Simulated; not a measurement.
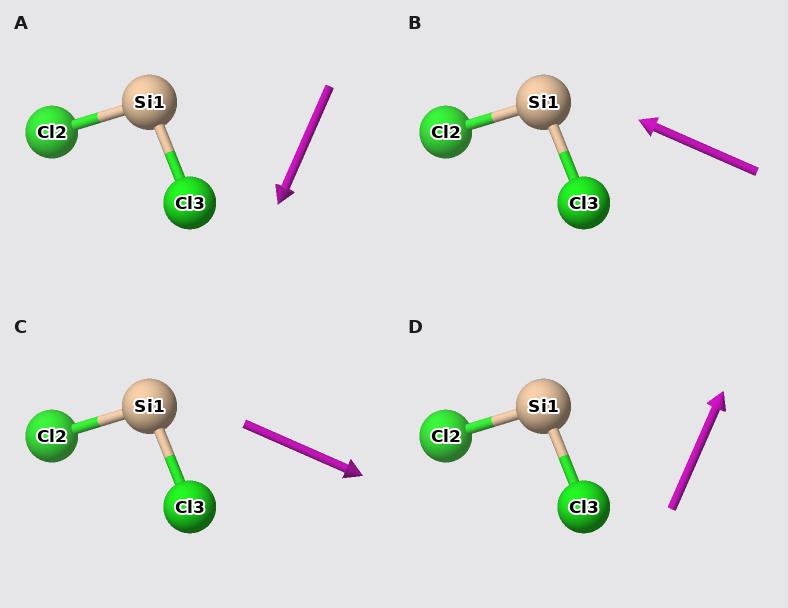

The same molecule four times, each with an arrow. Computed geometry: PBE0-D4/def2-TZVP optimisation. Method: RKS PBE0-D4/def2-TZVP.

### Which arrow points along the dipole moment, from the negative to the positive end?

D. The dipole moment is 0.87 D; it points from the side of Cl2, Cl3 to the side of Si1 (the outermost atoms at the two ends).

Time and hardware: a run of the PBE0-D4/def2-TZVP relaxation behind this (3 atoms in its input) took 5.5 s on 2 threads of AMD EPYC 7R13. The host was shared with other jobs. The program was a development build.
